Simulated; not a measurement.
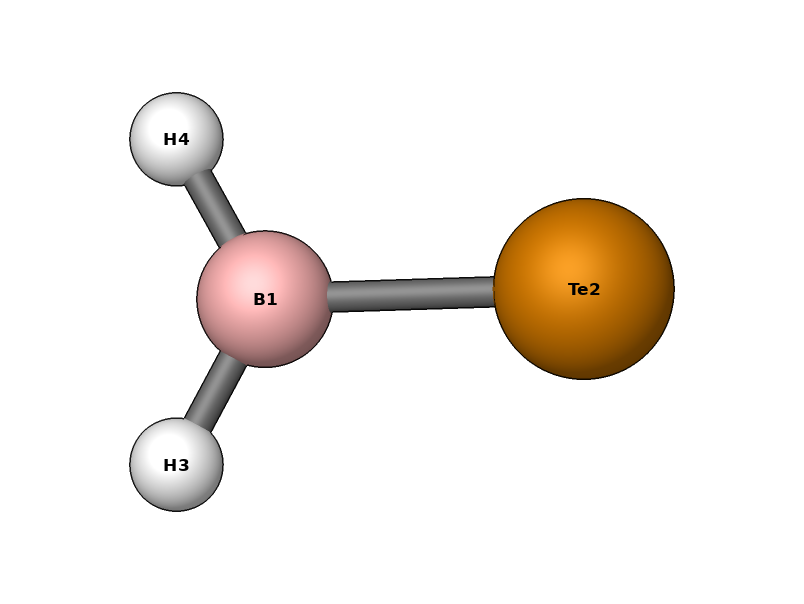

The questions are on Mulliken charges. The species is neutral and a spin doublet. The computed structure is the end point of a PBE0-D4/def2-TZVP optimisation. No frequency run is at hand to confirm it as a minimum. Level of theory: UKS PBE0-D4/def2-TZVP, core potentials on Te.

List the Mulliken charges.

```
atom  value (e)
  B1      −0.20
 Te2       0.11
  H3       0.04
  H4       0.04
```

Mulliken values depend strongly on the basis set and can even reverse the polarity of a bond.

Timing: the PBE0-D4/def2-TZVP relaxation behind this (4 atoms in its input) needed 18 s of wall time on 2 threads of Arm Neoverse N1. The host was shared with other jobs. The program was a development build.
